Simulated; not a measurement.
# Which axis? Three views of NaClO₃

NaClO₃ in the trigonal space group P3; a = 5.272 Å and c = 8.908 Å. Cell and atoms were relaxed with PBEsol.

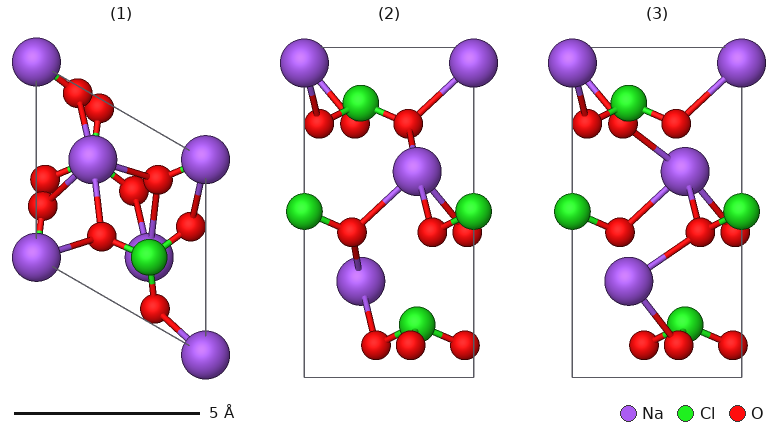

**Which panel looks down c?** Panel (1). Down c the outline of a hexagonal cell is a rhombus with angles of 60° and 120°, 5.27 Å on a side. The other two show rectangles of 4.57 by 8.91 Å, since a and b make an angle of 120° and so one of them is seen foreshortened.

Atoms that lie behind one another merge in such a view: the 21 balls drawn show at 17 places down a, 17 places down b and 15 places down c.

This arrangement was built for the calculation; it isn't taken from a measured crystal.

The run (cell relaxation, PBEsol, NaClO3, 15 atoms, k-mesh 6×6×4, cutoff 420 eV) took 64 s on 8 threads of Intel Xeon Platinum 8488C (Sapphire Rapids), shared host.
